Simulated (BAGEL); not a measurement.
# C2H5AlBN (SMILES B[C]1=C[NH][AlH]1) at HF/3-21G (density fitting with cc-pvqz-jkfit)

Aim: the vertical singlet–triplet gap of C2H5AlBN at HF/3-21G (density fitting with cc-pvqz-jkfit), from 2 runs. 

The calculation is run with BAGEL 1.2.2.

3 further runs of the same task are left out: 3 set aside as unsound or not needed.

**1. The structure to begin with**

C2H5AlBN: 10 atoms, total charge 0, spin state singlet. As SMILES, `B[C]1=C[NH][AlH]1`. The coordinates come from a PBE0-D4/def2-TZVP relaxation.

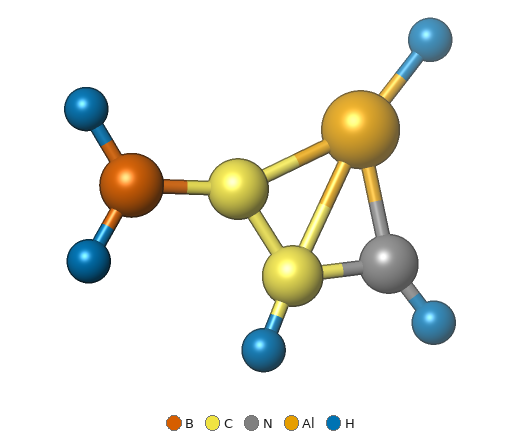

Viewed from a chosen angle; boron orange, carbon yellow, nitrogen grey, aluminium amber, hydrogen blue.

**2. The energy at HF/3-21G (density fitting with cc-pvqz-jkfit)**

Contents of input.json:

```json
{ "bagel" : [

{
  "title" : "molecule",
  "basis" : "3-21g",
  "df_basis" : "cc-pvqz-jkfit",
  "angstrom" : true,
  "geometry" : [
    { "atom" : "B", "xyz" : [   -1.253000,    0.576700,   -1.418700 ] },
    { "atom" : "C", "xyz" : [   -0.143800,    0.242800,   -0.478800 ] },
    { "atom" : "C", "xyz" : [   -0.315000,   -0.471300,    0.702300 ] },
    { "atom" : "N", "xyz" : [    0.820900,   -0.673500,    1.422800 ] },
    { "atom" : "Al", "xyz" : [    1.688500,    0.264900,    0.080500 ] },
    { "atom" : "H", "xyz" : [   -2.375700,    0.217000,   -1.161700 ] },
    { "atom" : "H", "xyz" : [   -1.076200,    1.195400,   -2.432600 ] },
    { "atom" : "H", "xyz" : [   -1.273000,   -0.859200,    1.061700 ] },
    { "atom" : "H", "xyz" : [    0.792000,   -1.179400,    2.289700 ] },
    { "atom" : "H", "xyz" : [    3.218400,    0.635500,   -0.062200 ] }
  ]
},
{
  "title" : "hf",
  "charge" : 0
},
{
  "title" : "print",
  "file" : "orbitals.molden",
  "orbitals" : true
}

]}
```

The run is started by

```sh
$ BAGEL_NUM_THREADS=1 BAGEL input.json > input.out
```

What it wrote:

```text
* using 1 threads per process

  ===============================================================
  ===============================================================

  *** Geometry ***

  { "atom" : "B", "xyz" : [     -2.367827,      1.089805,     -2.680954 ] },
  { "atom" : "C", "xyz" : [     -0.271743,      0.458826,     -0.904801 ] },
  { "atom" : "C", "xyz" : [     -0.595264,     -0.890628,      1.327155 ] },
  { "atom" : "N", "xyz" : [      1.551276,     -1.272731,      2.688702 ] },
  { "atom" : "Al", "xyz" : [      3.190803,      0.500588,      0.152123 ] },
  { "atom" : "H", "xyz" : [     -4.489422,      0.410071,     -2.195295 ] },
  { "atom" : "H", "xyz" : [     -2.033723,      2.258979,     -4.596948 ] },
  { "atom" : "H", "xyz" : [     -2.405621,     -1.623653,      2.006322 ] },
  { "atom" : "H", "xyz" : [      1.496663,     -2.228743,      4.326906 ] },
  { "atom" : "H", "xyz" : [      6.081895,      1.200921,     -0.117541 ] },

  Number of auxiliary basis functions:      827

  Since a DF basis is specified, we compute 2- and 3-index integrals:
    o Being stored without compression. Storage requirement is 0.023 GB

  Number of basis functions:       59
  Number of electrons      :       42

    * METHOD: MOLECULE                             0.49

  *** RHF ***

  === Nuclear Repulsion ===
   179.7356329814

      * DIIS with orbital gradients will be used.

  === RHF iteration (3-21g) ===
      0       -397.31892835          0.02111676           0.07
      1       -397.43167244          0.00981791           0.06
      2       -397.45727988          0.00179784           0.06
      3       -397.45869247          0.00042595           0.06
      4       -397.45876114          0.00014881           0.06
      5       -397.45877370          0.00004606           0.06
      6       -397.45877557          0.00002163           0.06
      7       -397.45877595          0.00000639           0.06
      8       -397.45877599          0.00000273           0.07
      9       -397.45877600          0.00000110           0.06
     10       -397.45877600          0.00000063           0.06
     11       -397.45877600          0.00000020           0.06
     12       -397.45877600          0.00000008           0.06
     13       -397.45877600          0.00000003           0.06
     14       -397.45877600          0.00000001           0.07
     15       -397.45877600          0.00000000           0.06
    * SCF iteration converged.

    * Permanent dipole moment:
           (   -0.842804,     0.510145,    -1.158480) a.u.

    * METHOD: HF                                   1.17

    * METHOD: PRINT                                0.00

  ===============================================================
```

Wall time 1.8 s (1 thread of Intel Xeon 6975P-C (Granite Rapids), shared host); peak memory 0.14 GiB.

**3. The triplet, same level**

Contents of hf.json:

```json
{ "bagel": [

{
  "title": "molecule",
  "basis": "3-21g",
  "df_basis": "cc-pvqz-jkfit",
  "angstrom": true,
  "geometry": [
    { "atom": "B", "xyz": [      -1.253000,       0.576700,      -1.418700 ] },
    { "atom": "C", "xyz": [      -0.143800,       0.242800,      -0.478800 ] },
    { "atom": "C", "xyz": [      -0.315000,      -0.471300,       0.702300 ] },
    { "atom": "N", "xyz": [       0.820900,      -0.673500,       1.422800 ] },
    { "atom": "Al", "xyz": [       1.688500,       0.264900,       0.080500 ] },
    { "atom": "H", "xyz": [      -2.375700,       0.217000,      -1.161700 ] },
    { "atom": "H", "xyz": [      -1.076200,       1.195400,      -2.432600 ] },
    { "atom": "H", "xyz": [      -1.273000,      -0.859200,       1.061700 ] },
    { "atom": "H", "xyz": [       0.792000,      -1.179400,       2.289700 ] },
    { "atom": "H", "xyz": [       3.218400,       0.635500,      -0.062200 ] }
  ]
},

{
  "title": "uhf",
  "nopen": 2
},

{
  "title": "print",
  "file": "orbitals.molden",
  "orbitals": true
}

]}
```

The run is started by

```sh
$ BAGEL_NUM_THREADS=1 BAGEL hf.json > hf.out
```

What it wrote:

```text
* using 1 threads per process

  ===============================================================
  ===============================================================

  *** Geometry ***

  { "atom" : "B", "xyz" : [     -2.367827,      1.089805,     -2.680954 ] },
  { "atom" : "C", "xyz" : [     -0.271743,      0.458826,     -0.904801 ] },
  { "atom" : "C", "xyz" : [     -0.595264,     -0.890628,      1.327155 ] },
  { "atom" : "N", "xyz" : [      1.551276,     -1.272731,      2.688702 ] },
  { "atom" : "Al", "xyz" : [      3.190803,      0.500588,      0.152123 ] },
  { "atom" : "H", "xyz" : [     -4.489422,      0.410071,     -2.195295 ] },
  { "atom" : "H", "xyz" : [     -2.033723,      2.258979,     -4.596948 ] },
  { "atom" : "H", "xyz" : [     -2.405621,     -1.623653,      2.006322 ] },
  { "atom" : "H", "xyz" : [      1.496663,     -2.228743,      4.326906 ] },
  { "atom" : "H", "xyz" : [      6.081895,      1.200921,     -0.117541 ] },

  Number of auxiliary basis functions:      827

  Since a DF basis is specified, we compute 2- and 3-index integrals:
    o Being stored without compression. Storage requirement is 0.023 GB

  Number of basis functions:       59
  Number of electrons      :       42

    * METHOD: MOLECULE                             0.48

  *** Open-shell HF ***

  === Nuclear Repulsion ===
   179.7356329814

      * DIIS with orbital gradients will be used.

  === UHF iteration (3-21g) ===
      0       -397.09192729          0.04363658           0.13
      1       -397.23431396          0.02356923           0.13
      2       -397.26995818          0.01456254           0.14
      3       -397.28695993          0.00291105           0.13
      4       -397.29333523          0.00200974           0.13
      5       -397.29707620          0.00136395           0.13
      6       -397.29997736          0.00081253           0.14
      7       -397.30105438          0.00067004           0.13
      8       -397.30210379          0.00047038           0.13
      9       -397.30281610          0.00031330           0.13
     10       -397.30315575          0.00016297           0.13
     11       -397.30322749          0.00012127           0.14
     12       -397.30326602          0.00007725           0.13
     13       -397.30327543          0.00006453           0.13
     14       -397.30328341          0.00005446           0.13
     15       -397.30328538          0.00005758           0.13
     16       -397.30328279          0.00004904           0.13
     17       -397.30327946          0.00003113           0.13
     18       -397.30327938          0.00001532           0.13
     19       -397.30327979          0.00001206           0.13
     20       -397.30328020          0.00000846           0.13
     21       -397.30328050          0.00000589           0.13
     22       -397.30328056          0.00000489           0.13
     23       -397.30328058          0.00000479           0.15
     24       -397.30328060          0.00000500           0.13
     25       -397.30328058          0.00000456           0.13
     26       -397.30328057          0.00000358           0.13
     27       -397.30328056          0.00000230           0.13
     28       -397.30328057          0.00000126           0.13
     29       -397.30328057          0.00000078           0.13
     30       -397.30328057          0.00000054           0.13
     31       -397.30328057          0.00000039           0.13
     32       -397.30328057          0.00000026           0.13
     33       -397.30328057          0.00000022           0.13
     34       -397.30328057          0.00000021           0.13
     35       -397.30328057          0.00000020           0.13
     36       -397.30328057          0.00000020           0.13
     37       -397.30328057          0.00000020           0.14
     38       -397.30328057          0.00000021           0.13
     39       -397.30328057          0.00000020           0.13
     40       -397.30328057          0.00000022           0.13
     41       -397.30328057          0.00000020           0.13
     42       -397.30328057          0.00000020           0.13
     43       -397.30328057          0.00000016           0.13
     44       -397.30328057          0.00000012           0.13
     45       -397.30328057          0.00000008           0.13
     46       -397.30328057          0.00000004           0.13
     47       -397.30328057          0.00000002           0.13
     48       -397.30328057          0.00000001           0.14
     49       -397.30328057          0.00000001           0.13
    * SCF iteration converged.

    * S^2 (UHF) is 2.0457

    * Permanent dipole moment:
           (    0.248525,     0.434225,    -0.671355) a.u.

    * METHOD: UHF                                  6.79

    * METHOD: PRINT                                0.00

  ===============================================================
```

It took 7.5 s on 1 thread of Intel Xeon 6975P-C (Granite Rapids), shared host; peak memory 0.14 GiB.

**4. Results**

Level: HF/3-21G (density fitting with cc-pvqz-jkfit).

| quantity | value |
| --- | --- |
| singlet: total energy | -397.45878 Eh |
| singlet: dipole moment | 3.87 D |
| singlet: HOMO energy | -8.22 eV |
| singlet: LUMO energy | 1.58 eV |
| singlet: HOMO–LUMO gap | 9.80 eV |
| triplet: total energy | -397.30328 Eh |
| triplet: dipole moment | 2.13 D |
| triplet: ⟨S²⟩ | 2.046 |
| vertical energy of the triplet above the singlet | 4.231 eV |

In words: At this shape the triplet lies 4.23 eV (98 kcal/mol) above the singlet.
